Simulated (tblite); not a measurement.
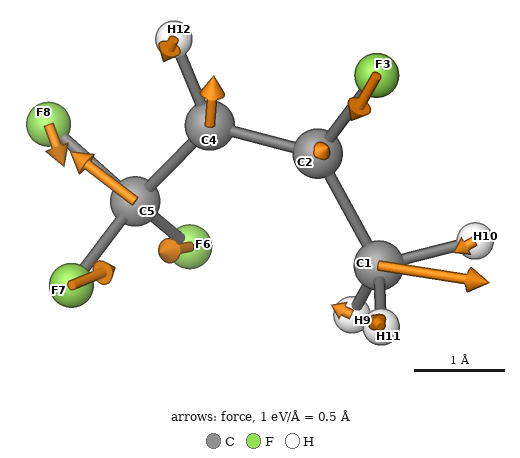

Starting geometry of C4H4F4 with the computed forces as orange arrows. A ball-and-stick model, seen at a tilt.

Computed with GFN2-xTB geometry optimisation, gas phase (tblite). 

Question: Is this structure relaxed? If not, where do the atoms go?

Answer: It isn't relaxed: the largest force vector, on C1, is 2.65 eV/Å. The final displacements have little in common with the starting forces (cosine between the two patterns 0.27). After 50 geometry steps the energy has fallen by 39.9 kJ/mol. The atom that moves furthest after the best rigid fit is F7 (0.47 Å). By element the largest moves are F 0.47 Å, H 0.31 Å, C 0.10 Å. Among the contacts that change: C2–F3 1.379 → 1.342 Å, C5–F7 1.381 → 1.348 Å, C1–H10 1.118 → 1.089 Å, C1–C2 1.460 → 1.482 Å. Among the angles between lasting bonds that change: F6–C5–F7 113.9° → 105.5°, C2–C1–H9 119.5° → 111.7°, C4–C5–F8 104.5° → 111.7°. Among other motions, groups turn about C4–C5 by about 20°. The run took 0.35 s on 1 thread of Arm Neoverse N1, with other jobs on the host.
